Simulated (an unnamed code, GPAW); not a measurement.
# Screening of a field by 1T-CdI2 under bismuthene, AA, part 3 of 3

Wanted: the out-of-plane polarisability of 1T-CdI2 under bismuthene, AA.

GPAW 26.7.0 and the unnamed code; unnamed-code plane waves; layer without images along its normal, relaxation of atoms and in-plane cell, with D3(BJ) dispersion (the session's first sound run).

So far. Step 5 (Field on): The dipole is now -0.0873 e Å, against 0.0038 in the run without a field. Step 8 (In a field): The dipole is now 0.0950 e Å, against 0.0038 in the run without a field.

## 9. Field on

Level of this step: GPAW, PAW setups; slab in vacuum (GPAW).

run.py reads:

```python
import json
import numpy as np
from ase import Atoms
from gpaw import GPAW, PW
from gpaw.external import ConstantElectricField

slab = Atoms(
    ['I', 'Cd', 'I', 'Bi', 'Bi'],
    positions=[
        [2.13418, 1.23217, 8.00000],
        [-0.00000, 0.00000, 9.72101],
        [0.00000, 2.46434, 11.45670],
        [2.13418, 1.23217, 14.61955],
        [0.00000, 2.46434, 16.37372]],
    cell=[[4.26836, -0.0, -0.0], [-2.13418, 3.69651, 0.0], [-0.0, -0.0, 24.3737]],
    pbc=[True, True, False])

slab.calc = GPAW(mode=PW(400), xc='PBE', kpts={'size': (9, 9, 1), 'gamma': True},
                 occupations={'name': 'fermi-dirac', 'width': 0.05}, nbands='160%',
                 convergence={'density': 1e-05}, maxiter=200,
                 poissonsolver={'dipolelayer': 'xy'},
                 external=ConstantElectricField(0.2, [0, 0, 1]),
                 symmetry={'tolerance': 1e-3}, txt='slab.txt')
result = {}
energy = slab.get_potential_energy()
fermi = slab.calc.get_fermi_level()
v = slab.calc.get_electrostatic_potential().mean((0, 1)) - fermi
n = slab.calc.get_pseudo_density().mean((0, 1))
L = slab.cell[2, 2]
z = np.arange(len(v)) * L / len(v)
low, high = slab.positions[:, 2].min(), slab.positions[:, 2].max()
below, above = np.interp([low - 5.8, high + 5.8], z, v)
slopes = [np.interp(x, z, np.gradient(v, z)) for x in (low - 5.8, high + 5.8)]
eps = np.array([[slab.calc.get_eigenvalues(k, s) for k in range(len(slab.calc.get_ibz_k_points()))]
                for s in range(slab.calc.get_number_of_spins())]) - fermi
top, bottom = eps[eps < 0].max(), eps[eps > 0].min()
dipole = slab.get_dipole_moment()[2]
print(f'energy {energy:.4f} eV, Fermi level {fermi:.4f} eV, dipole {dipole:.5f} e A')
print(f'potential 5.8 A off the faces, from the Fermi level: lower {below:.4f} eV, upper {above:.4f} eV')
print(f'slope of the potential there: lower {slopes[0]:.5f}, upper {slopes[1]:.5f} eV/A')
print(f'nearest levels on the mesh: {top:.4f} and {bottom:.4f} eV')
print('magnetic moment', round(slab.get_magnetic_moment(), 3))
result.update(energy=energy, fermi=fermi, dipole=dipole, below=below, above=above, slopes=slopes, edges=[top, bottom],
              z=z.tolist(), v=v.tolist(), n=n.tolist(), positions=slab.positions.tolist(),
              forces=slab.get_forces(apply_constraint=False).tolist(), moments=slab.get_magnetic_moments().tolist())
json.dump(result, open('result.json', 'w'))
```

On the command line:

```bash
$ OMP_NUM_THREADS=1 OPENBLAS_NUM_THREADS=1 python run.py
```

The program printed:

```text
energy -14.6268 eV, Fermi level 0.4114 eV, dipole 0.18680 e A
potential 5.8 A off the faces, from the Fermi level: lower 5.0477 eV, upper 2.9054 eV
slope of the potential there: lower -0.00076, upper -0.00059 eV/A
nearest levels on the mesh: -0.0370 and 0.1056 eV
magnetic moment 0.0
```

The electrostatic potential energy of an electron (without an applied field's), less the Fermi level, planar mean oscillates, so the rows of the table below give means over windows of 2 Å about each position, cut where the curve ends. Its maxima inside the range that stand out by 2 % of the span (Å: eV): 1.1: 5.05, 8.9: -2.44, 10.6: -2.66, 13.0: 2.69, 15.5: -4.70. Its minima: 8.0: -13.8, 9.7: -9.74, 11.5: -14.5, 14.6: -14.1, 16.4: -14.4.

Electrostatic potential energy of an electron (without an applied field's), less the Fermi level, planar mean against z; means over each step:

| z (Å) | electrostatic potential energy of an electron (without an applied field's), less the Fermi level, planar mean (eV) |
| --- | --- |
| 0 | 4.85 |
| 2 | 5.05 |
| 4 | 5.05 |
| 6 | 4.57 |
| 8 | -6.34 |
| 10 | -5.74 |
| 12 | -5.27 |
| 14 | -5.13 |
| 16 | -8.92 |
| 18 | 1.40 |
| 20 | 2.90 |
| 22 | 2.91 |
| 24 | 2.99 |

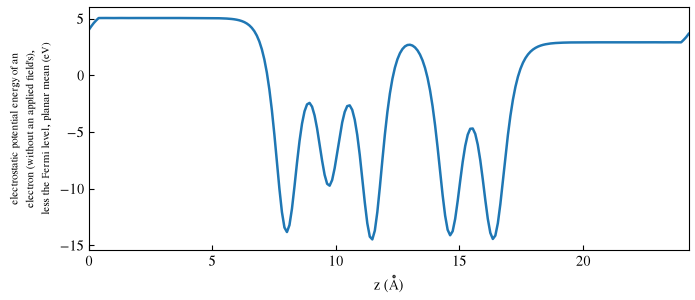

Electrostatic potential energy of an electron (without an applied field's), less the Fermi level, planar mean, plotted against z.

The dipole is now 0.187 e Å, against 0.0038 in the run without a field.

## 10. Field on

run.py, as its differences from that of step 9:

```diff
@@ -21,3 +21,3 @@
                  poissonsolver={'dipolelayer': 'xy'},
-                 external=ConstantElectricField(0.2, [0, 0, 1]),
+                 external=ConstantElectricField(0.3, [0, 0, 1]),
                  symmetry={'tolerance': 1e-3}, txt='slab.txt')
```

The program printed:

```text
energy -14.6497 eV, Fermi level 0.4198 eV, dipole 0.27867 e A
potential 5.8 A off the faces, from the Fermi level: lower 5.5595 eV, upper 2.3636 eV
slope of the potential there: lower -0.00111, upper -0.00094 eV/A
nearest levels on the mesh: -0.0185 and 0.0921 eV
magnetic moment 0.0
```

The electrostatic potential energy of an electron (without an applied field's), less the Fermi level, planar mean oscillates, so the rows of the table below give means over windows of 1 Å about each position, cut where the curve ends. Its maxima inside the range that stand out by 2 % of the span (Å: eV): 1.1: 5.56, 8.9: -2.14, 10.6: -2.50, 13.0: 2.62, 15.5: -5.02. Its minima: 8.0: -13.4, 9.7: -9.51, 11.5: -14.4, 14.6: -14.3, 16.4: -14.8.

Electrostatic potential energy of an electron (without an applied field's), less the Fermi level, planar mean against z; means over each step:

| z (Å) | electrostatic potential energy of an electron (without an applied field's), less the Fermi level, planar mean (eV) |
| --- | --- |
| 0 | 4.97 |
| 1 | 5.56 |
| 2 | 5.56 |
| 3 | 5.56 |
| 4 | 5.56 |
| 5 | 5.55 |
| 6 | 5.34 |
| 7 | 1.92 |
| 8 | -10.1 |
| 9 | -4.04 |
| 10 | -6.59 |
| 11 | -8.05 |
| 12 | -5.66 |
| 13 | 2.20 |
| 14 | -5.14 |
| 15 | -9.92 |
| 16 | -10.3 |
| 17 | -5.87 |
| 18 | 1.60 |
| 19 | 2.31 |
| 20 | 2.36 |
| 21 | 2.36 |
| 22 | 2.36 |
| 23 | 2.36 |
| 24 | 2.57 |

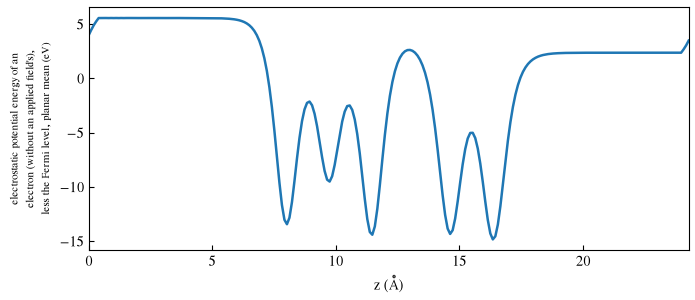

Electrostatic potential energy of an electron (without an applied field's), less the Fermi level, planar mean against z.

The dipole is now 0.279 e Å, against 0.0038 in the run without a field.

## 11. The series

The members are put on one axis.

This step: induced dipole against applied field (GPAW 26.7.0).

Table of dipole along the normal by field:

| field (V/Å) | dipole along the normal (e·Å) |
| --- | --- |
| -0.200 | -0.178 |
| -0.100 | -0.0873 |
| -0.050 | -0.0419 |
| 0.000 | 0.00378 |
| 0.050 | 0.0493 |
| 0.100 | 0.0950 |
| 0.200 | 0.187 |
| 0.300 | 0.279 |

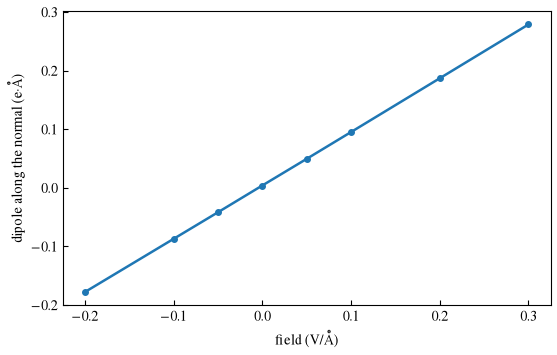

Dipole along the normal, plotted against field.

## 12. Summary of results

| Quantity | Value |
| --- | --- |
| work function, upper and lower face | 3.996 and 4.037 eV |
| dipole along the normal | 0.00378 e Å |
| induced dipole per field | 0.914 e Å per V/Å |
| out-of-plane polarisability per area, α/(ε0 A) | 10.5 Å |

**Reading.** The field induces 0.914 e Å per V/Å, a polarisable thickness α/(ε0 A) of 10.5 Å beside 8.37 Å between the outermost nuclei. A perfect conductor would give the distance between its two image planes; a dielectric of thickness t gives t(1 - 1/ε). The induced dipole is linear in the field over this range. The layers' spacing was relaxed with a D3(BJ) dispersion term, which the later single points do not need. The two layers were forced onto one 1×1 cell, so each is strained from its own lattice constant, in some pairs by much; the numbers describe this forced stack. The layer's cell and atoms come from the relaxation; spin-orbit coupling and temperature are left out.

[Logs are printed without paths, hosts, clocks, repeated set-up lines and the standing remarks that a program may print on its own settings, such as how far it seeks lower states.]

[Hosts, paths, dates, database ids (printed as entryN), source tags and the programs' standing remarks are cut or masked in the printed files.]
